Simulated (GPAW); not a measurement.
# Screening of a field by 1T-MgBr2 monolayer, part 2 of 2

How does 1T-MgBr2 monolayer screen a perpendicular field?

GPAW 26.7.0; GPAW, PAW setups; layer in a repeated cell with vacuum, relaxation of atoms and in-plane cell (the session's first sound run).

So far, dipole along the normal (e·Å): step 2 (relaxing the atoms) 8.4e-5; step 3 (the slab's potential) -2.5e-5; step 4 (In a field) -0.0628.

### Step 5. In a field

Level of this step: GPAW, PAW setups; slab in vacuum (GPAW).

run.py reads:

```python
import json
import numpy as np
from ase import Atoms
from gpaw import GPAW, PW
from gpaw.external import ConstantElectricField

slab = Atoms(
    ['Br', 'Mg', 'Br'],
    positions=[
        [1.93905, 1.11951, 7.00000],
        [0.00000, 0.00000, 8.50980],
        [0.00000, 2.23902, 10.01960]],
    cell=[[3.8781, 0.0, 0.0], [-1.93905, 3.35854, 0.0], [0.0, 0.0, 17.0196]],
    pbc=[True, True, False])

slab.calc = GPAW(mode=PW(400), xc='PBE', kpts={'size': (9, 9, 1), 'gamma': True},
                 occupations={'name': 'fermi-dirac', 'width': 0.05}, nbands='200%',
                 convergence={'density': 1e-05}, maxiter=200,
                 poissonsolver={'dipolelayer': 'xy'},
                 external=ConstantElectricField(-0.1, [0, 0, 1]),
                 symmetry={'tolerance': 1e-3}, txt='slab.txt')
result = {}
energy = slab.get_potential_energy()
fermi = slab.calc.get_fermi_level()
v = slab.calc.get_electrostatic_potential().mean((0, 1)) - fermi
n = slab.calc.get_pseudo_density().mean((0, 1))
L = slab.cell[2, 2]
z = np.arange(len(v)) * L / len(v)
low, high = slab.positions[:, 2].min(), slab.positions[:, 2].max()
below, above = np.interp([low - 4.8, high + 4.8], z, v)
slopes = [np.interp(x, z, np.gradient(v, z)) for x in (low - 4.8, high + 4.8)]
eps = np.array([[slab.calc.get_eigenvalues(k, s) for k in range(len(slab.calc.get_ibz_k_points()))]
                for s in range(slab.calc.get_number_of_spins())]) - fermi
top, bottom = eps[eps < 0].max(), eps[eps > 0].min()
dipole = slab.get_dipole_moment()[2]
print(f'energy {energy:.4f} eV, Fermi level {fermi:.4f} eV, dipole {dipole:.5f} e A')
print(f'potential 4.8 A off the faces, from the Fermi level: lower {below:.4f} eV, upper {above:.4f} eV')
print(f'slope of the potential there: lower {slopes[0]:.5f}, upper {slopes[1]:.5f} eV/A')
print(f'nearest levels on the mesh: {top:.4f} and {bottom:.4f} eV')
print('magnetic moment', round(slab.get_magnetic_moment(), 3))
result.update(energy=energy, fermi=fermi, dipole=dipole, below=below, above=above, slopes=slopes, edges=[top, bottom],
              z=z.tolist(), v=v.tolist(), n=n.tolist(), positions=slab.positions.tolist(),
              forces=slab.get_forces(apply_constraint=False).tolist(), moments=slab.get_magnetic_moments().tolist())
json.dump(result, open('result.json', 'w'))
```

Command:

```sh
OMP_NUM_THREADS=1 OPENBLAS_NUM_THREADS=1 python run.py
```

The log of the run:

```text
energy -9.3331 eV, Fermi level -2.1743 eV, dipole -0.03142 e A
potential 4.8 A off the faces, from the Fermi level: lower 4.9906 eV, upper 5.4271 eV
slope of the potential there: lower -0.00001, upper 0.00002 eV/A
nearest levels on the mesh: -2.2049 and 2.5653 eV
magnetic moment 0.0
```

It took 53 s on 1 thread of INTEL XEON PLATINUM 8581C at 2.10GHz (Emerald Rapids), shared host; peak memory 0.26 GiB.

This step gave:

```
dipole along the normal                                         : -0.03142 e·Å
levels nearest the Fermi level on the mesh                      : -2.205, 2.565 eV from the Fermi level
potential below the slab, the applied field's own ramp left out : 4.991 eV from the Fermi level
potential above the slab, the applied field's own ramp left out : 5.427 eV from the Fermi level
```

Table of electrostatic potential energy of an electron (without an applied field's), less the Fermi level, planar mean by z:

```
z (Å)  electrostatic potential energy of an electron (without an applied field's), less the Fermi level, planar mean (eV)
    0                                                                                                                5.21
    1                                                                                                                4.99
    2                                                                                                                4.99
    3                                                                                                                4.99
    4                                                                                                                4.99
    5                                                                                                                4.92
    6                                                                                                                3.19
    7                                                                                                               -11.8
    8                                                                                                               -3.02
    9                                                                                                               -3.07
   10                                                                                                               -11.7
   11                                                                                                                3.45
   12                                                                                                                5.35
   13                                                                                                                5.42
   14                                                                                                                5.43
   15                                                                                                                5.43
   16                                                                                                                5.43
```

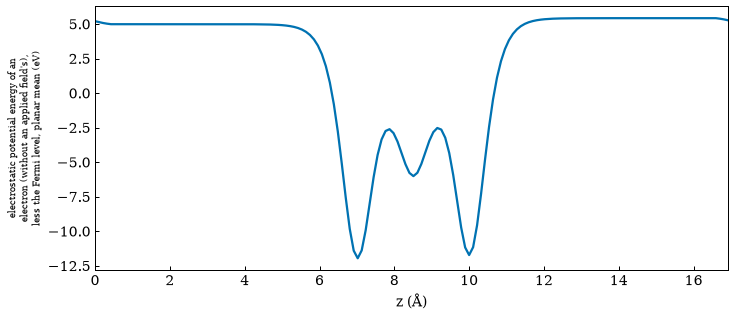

Electrostatic potential energy of an electron (without an applied field's), less the Fermi level, planar mean against z.

The dipole is now -0.0314 e Å, against -2.5e-5 in the run without a field.

### Step 6. In a field

Edit run.py of step 5 so:

```diff
@@ -19,3 +19,3 @@
                  poissonsolver={'dipolelayer': 'xy'},
-                 external=ConstantElectricField(-0.1, [0, 0, 1]),
+                 external=ConstantElectricField(-0.05, [0, 0, 1]),
                  symmetry={'tolerance': 1e-3}, txt='slab.txt')
```

The log of the run:

```text
energy -9.3319 eV, Fermi level -2.1901 eV, dipole -0.01571 e A
potential 4.8 A off the faces, from the Fermi level: lower 5.1155 eV, upper 5.3337 eV
slope of the potential there: lower -0.00001, upper 0.00002 eV/A
nearest levels on the mesh: -2.1911 and 2.5835 eV
magnetic moment 0.0
```

Wall time 56 s (1 thread); peak memory 0.26 GiB.

### Step 7. Field on

Edit run.py of step 6 so:

```diff
@@ -19,3 +19,3 @@
                  poissonsolver={'dipolelayer': 'xy'},
-                 external=ConstantElectricField(-0.05, [0, 0, 1]),
+                 external=ConstantElectricField(0.05, [0, 0, 1]),
                  symmetry={'tolerance': 1e-3}, txt='slab.txt')
```

The log of the run:

```text
energy -9.3319 eV, Fermi level -2.1901 eV, dipole 0.01571 e A
potential 4.8 A off the faces, from the Fermi level: lower 5.3337 eV, upper 5.1155 eV
slope of the potential there: lower -0.00002, upper 0.00001 eV/A
nearest levels on the mesh: -2.1911 and 2.5835 eV
magnetic moment 0.0
```

It took 54 s on 1 thread; peak memory 0.26 GiB.

### Step 8. In a field

Edit run.py of step 7 so:

```diff
@@ -19,3 +19,3 @@
                  poissonsolver={'dipolelayer': 'xy'},
-                 external=ConstantElectricField(0.05, [0, 0, 1]),
+                 external=ConstantElectricField(0.1, [0, 0, 1]),
                  symmetry={'tolerance': 1e-3}, txt='slab.txt')
```

The log of the run:

```text
energy -9.3331 eV, Fermi level -2.1742 eV, dipole 0.03142 e A
potential 4.8 A off the faces, from the Fermi level: lower 5.4270 eV, upper 4.9905 eV
slope of the potential there: lower -0.00002, upper 0.00001 eV/A
nearest levels on the mesh: -2.2050 and 2.5652 eV
magnetic moment 0.0
```

It took 54 s on 1 thread; peak memory 0.26 GiB.

The dipole is now 0.0314 e Å, against -2.5e-5 in the run without a field.

### Step 9. In a field

Edit run.py of step 8 so:

```diff
@@ -19,3 +19,3 @@
                  poissonsolver={'dipolelayer': 'xy'},
-                 external=ConstantElectricField(0.1, [0, 0, 1]),
+                 external=ConstantElectricField(0.2, [0, 0, 1]),
                  symmetry={'tolerance': 1e-3}, txt='slab.txt')
```

The log of the run:

```text
energy -9.3378 eV, Fermi level -2.1345 eV, dipole 0.06284 e A
potential 4.8 A off the faces, from the Fermi level: lower 5.6062 eV, upper 4.7331 eV
slope of the potential there: lower -0.00004, upper -0.00000 eV/A
nearest levels on the mesh: -2.2367 and 2.5159 eV
magnetic moment 0.0
```

Wall time 56 s (1 thread); peak memory 0.26 GiB.

The dipole is now 0.0628 e Å, against -2.5e-5 in the run without a field.

### Step 10. Field on

Edit run.py of step 9 so:

```diff
@@ -19,3 +19,3 @@
                  poissonsolver={'dipolelayer': 'xy'},
-                 external=ConstantElectricField(0.2, [0, 0, 1]),
+                 external=ConstantElectricField(0.3, [0, 0, 1]),
                  symmetry={'tolerance': 1e-3}, txt='slab.txt')
```

The log of the run:

```text
energy -9.3456 eV, Fermi level -2.0983 eV, dipole 0.09428 e A
potential 4.8 A off the faces, from the Fermi level: lower 5.7892 eV, upper 4.4793 eV
slope of the potential there: lower -0.00005, upper -0.00001 eV/A
nearest levels on the mesh: -2.2606 and 2.4628 eV
magnetic moment 0.0
```

It took 56 s on 1 thread; peak memory 0.26 GiB.

Electrostatic potential energy of an electron (without an applied field's), less the Fermi level, planar mean against z:

```
z (Å)  electrostatic potential energy of an electron (without an applied field's), less the Fermi level, planar mean (eV)
    0                                                                                                                5.13
    1                                                                                                                5.79
    2                                                                                                                5.79
    3                                                                                                                5.79
    4                                                                                                                5.79
    5                                                                                                                5.71
    6                                                                                                                3.88
    7                                                                                                               -11.5
    8                                                                                                               -2.97
    9                                                                                                               -3.28
   10                                                                                                               -12.3
   11                                                                                                                2.61
   12                                                                                                                4.41
   13                                                                                                                4.48
   14                                                                                                                4.48
   15                                                                                                                4.48
   16                                                                                                                4.48
```

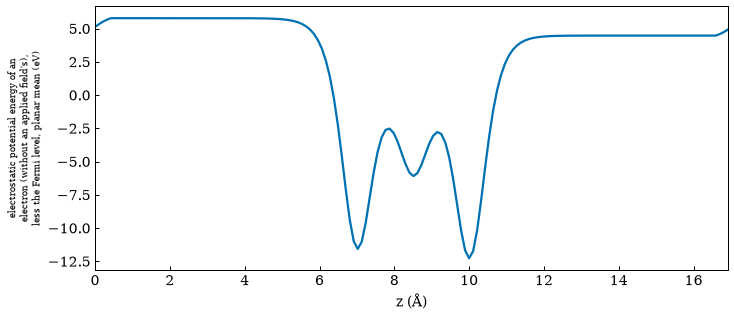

Electrostatic potential energy of an electron (without an applied field's), less the Fermi level, planar mean, plotted against z.

The dipole is now 0.0943 e Å, against -2.5e-5 in the run without a field.

### Step 11. The series

The members are put on one axis.

This step: induced dipole against applied field (GPAW 26.7.0).

The dipole along the normal by field:

```
field (V/Å)  dipole along the normal (e·Å)
     -0.200                        -0.0628
     -0.100                        -0.0314
     -0.050                        -0.0157
      0.000                        -2.5e-5
      0.050                         0.0157
      0.100                         0.0314
      0.200                         0.0628
      0.300                         0.0943
```

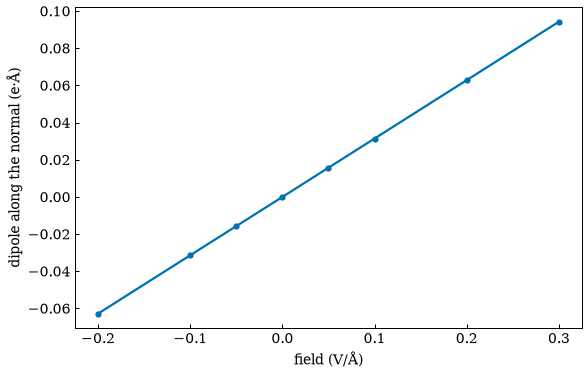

Dipole along the normal, plotted against field.

### Step 12. A changed run

One more run, with changed settings.

This step: GPAW, PAW setups; slab in vacuum (GPAW 26.7.0).

Edit run.py of step 10 so:

```diff
@@ -4,3 +4,2 @@
 from gpaw import GPAW, PW
-from gpaw.external import ConstantElectricField
 
@@ -17,5 +16,4 @@
                  occupations={'name': 'fermi-dirac', 'width': 0.05}, nbands='200%',
-                 convergence={'density': 1e-05}, maxiter=200,
+                 convergence={'density': 1e-05}, maxiter=6,
                  poissonsolver={'dipolelayer': 'xy'},
-                 external=ConstantElectricField(0.3, [0, 0, 1]),
                  symmetry={'tolerance': 1e-3}, txt='slab.txt')
```

The log of the run:

```text
gpaw.KohnShamConvergenceError
```

Elapsed: 9.3 s, on 1 thread; peak memory 0.19 GiB.

No converged result was reached; the numbers in the log don't describe the system.

The fault put into the input: too few SCF iterations (maxiter = 6).

### Step 13. What came out

```json
{"work function, both faces (Fermi level placed in the gap by the smearing)": "4.95 eV", "ionisation energy from the upper face (highest filled level on the mesh)": "7.42 eV", "electron affinity from the upper face (lowest empty Kohn-Sham level on the mesh)": "2.64 eV", "dipole along the normal": "-2.5e-5 e Å, near the numerical noise", "induced dipole per field": "0.314 e Å per V/Å", "out-of-plane polarisability per area, α/(ε0 A)": "4.37 Å"}
```

The field induces 0.314 e Å per V/Å, a polarisable thickness α/(ε0 A) of 4.37 Å beside 3.02 Å between the outermost nuclei. A perfect conductor would give the distance between its two image planes; a dielectric of thickness t gives t(1 - 1/ε). The levels nearest the Fermi level on the mesh lie 4.78 eV apart, so the slab is gapped there: the smearing puts the Fermi level inside the gap, and from either face the ionisation energy is the work function plus 2.5 eV. Both are Kohn-Sham levels on the mesh, and semilocal gaps are too small, so the affinity tends to come out too large and the ionisation energy too small. The induced dipole is linear in the field over this range. The layer's cell and atoms come from the relaxation; spin-orbit coupling and temperature are left out.

[Logs are printed without paths, hosts, clocks, repeated set-up lines and the standing remarks that a program may print on its own settings, such as how far it seeks lower states.]

[Hosts, paths, dates, database ids (printed as entryN), source tags and the programs' standing remarks are cut or masked in the printed files.]
